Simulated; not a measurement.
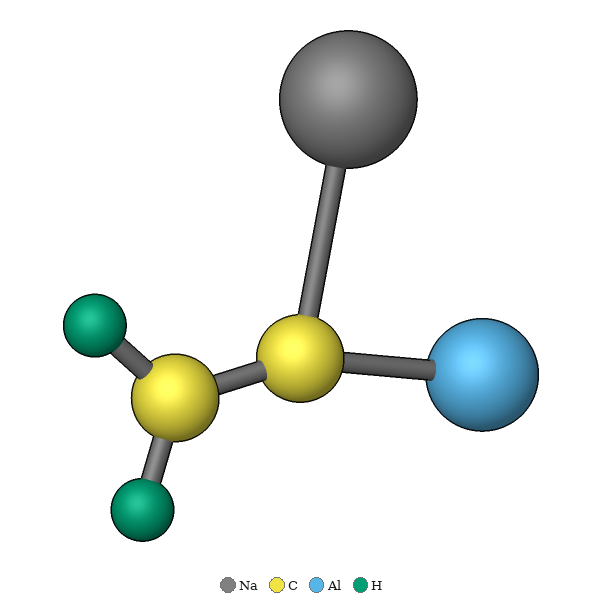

The geometry was computed by an optimisation with PBE0-D4/def2-TZVP. No frequency run is at hand to confirm it as a minimum. Properties computed with RKS PBE0-D4/def2-TZVPP.

Predict the main results.

The species is C₂H₂AlNa.
- HOMO energy (Kohn–Sham orbital): −4.65 eV
- LUMO energy (Kohn–Sham orbital): −1.53 eV
- HOMO–LUMO gap: 3.12 eV

Time and hardware: the PBE0-D4/def2-TZVPP run behind this (6 atoms in its input) took 2.7 s of wall time on 2 threads of Arm Neoverse V1. The host was shared, and the program was a development build.
